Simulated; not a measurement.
**C$_{2}$H$_{8}$BMgS (charge +1): density, localisation and related maps**

```xyz
13

C    -3.0660   -0.9193   -1.9293
C    -0.3318   -2.6116   -0.8280
B    -2.0285   -0.1389   -1.1059
Mg    0.0999    0.0670    1.6997
S    -0.4156   -0.8157   -0.5694
H    -4.0637   -0.7927   -1.4733
H    -3.1493   -0.4143   -2.9111
H    -2.8762   -1.9865   -2.0995
H    -2.1287    1.0154   -0.7694
H     0.6507   -2.9516   -0.4776
H    -1.1364   -3.1219   -0.2852
H    -0.4103   -2.7946   -1.9070
H     0.4885    0.6280    3.2173
```

Geometry: PBE0-D3(BJ)/def2-SVP.

The calculation used isolated molecule in a Gaussian basis; Kohn-Sham density functional theory, functional PBE0.

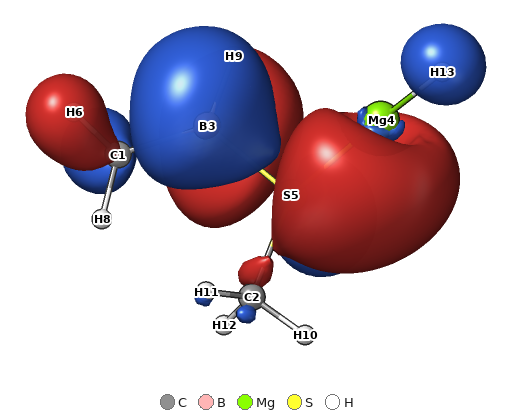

Figure 1. The LUMO at ±0.08 Å⁻³ᐟ² (blue and red are the two phases), seen at a tilt.

Where does this orbital lie, and at what energy?

Answer. Its weight (Hirshfeld) is mainly on B3 (about 40 %), Mg4 (about 20 %), S5 (about 15 %) and C1 (about 5 %). Its energy is −5.97 eV.

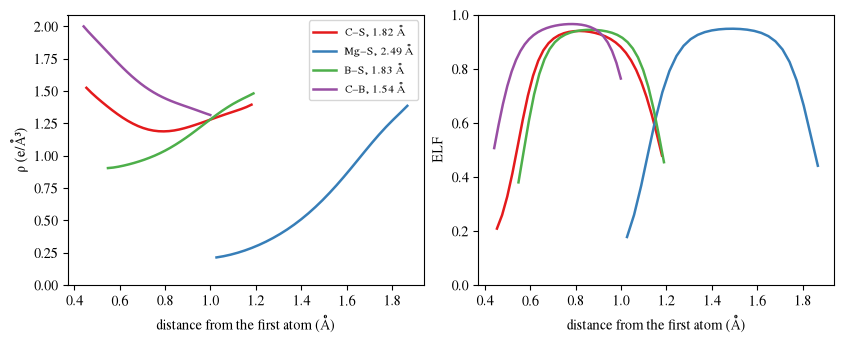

Figure 2. Electron density and electron localisation function along straight lines between neighbouring atoms. The curves leave out the atomic cores.

What kind of bonding do the profiles show?

Answer. C–S (1.82 Å): ρ at the midpoint is about 1.2 e/Å³; the ELF peaks at about 0.95 between the atoms, as expected for a covalent bond.
Mg–S (2.49 Å): ρ is about 0.34 e/Å³ halfway; the ELF peaks at about 0.95 in the valence shell of S, 1.0 Å from its nucleus, and falls to about 0.05 next to Mg; a largely ionic contact.
B–S (1.83 Å): ρ at the midpoint is about 1.2 e/Å³; the ELF peaks at about 0.95 between the atoms (a covalent bond).
C–B (1.54 Å): the density is about 1.5 e/Å³ at the midpoint; the ELF peaks at about 0.95 between the atoms, as expected for a shared electron pair.

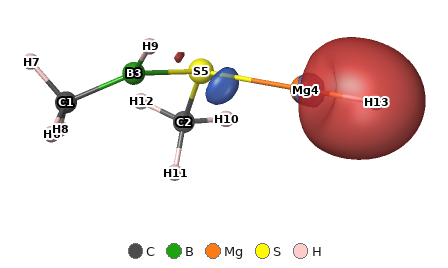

Figure 3. One frontier orbital at ±0.15 Å⁻³ᐟ² (blue and red are the two phases), seen from one side.

Which orbital is it: HOMO or LUMO?

Answer. The HOMO, at −12.24 eV. It lies mainly on H13 (about 55 %) and Mg4 (about 40 %).

Cost: the run behind this (13 atoms in its input) took 5.4 s on 2 threads of Arm Neoverse V2. The command was `dft run input.yaml --threads 2 --pin off --max-ram 4350MiB --events-out events.jsonl --progress --plain --runs-dir runs`. The host was shared, and the program was a development build.
